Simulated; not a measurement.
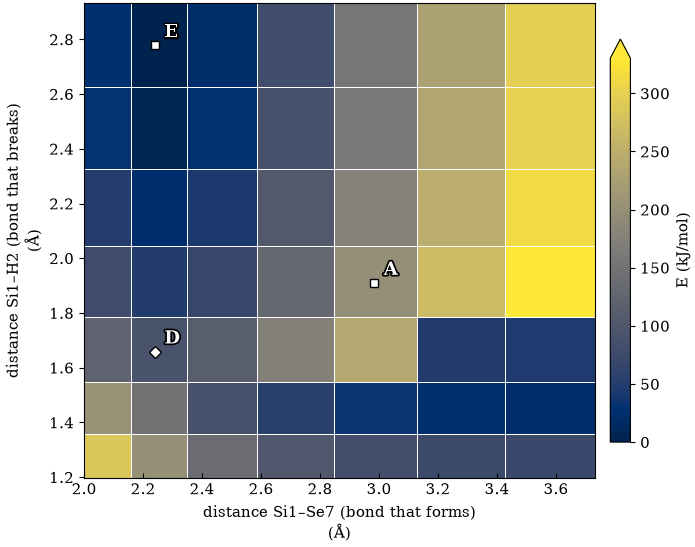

The reacting system F2H4SeSi (fragments F₂H₂Si + H₂Se where the first distance is long, F₂H₂SeSi + H₂ where the second is long). 
- The first coordinate is: distance Si1–Se7 (bond that forms); the second: distance Si1–H2 (bond that breaks).
- Relaxed at each point: all other coordinates.
- The grid has 7 × 7 points.
- Points are written as (first, second).
- All energies are given in kJ/mol relative to the lowest grid point.
- Energies and slopes of some neighbouring points disagree (a jump in structure or state, or too coarse a mesh). The reference is spin-restricted, so regions where a bond is pulled apart into radicals lie too high.
- Computed with RKS PBE0-D4/def2-SVP.

The picture shows one coloured cell a grid point, one colour for all values above the top of the scale, lettered points.

Question: Is A the lowest point of the computed grid?

Answer: No. A lies 199 kJ/mol above the lowest grid point, which is at (2.239 Å, 2.778 Å).

Question: Rank the lettered points by energy, lowest first.

Answer: E (0 kJ/mol), D (93 kJ/mol), A (199 kJ/mol).

The run behind this (8 atoms in its input) needed 39 min of wall time on one thread of Intel Xeon Platinum 8488C (Sapphire Rapids). The command was `dft run input.yaml --threads 1 --pin off --max-ram 2560MiB --backend cpu --events-out ev --progress --plain --runs-dir out`. The host was shared with other jobs. The program was a development build.
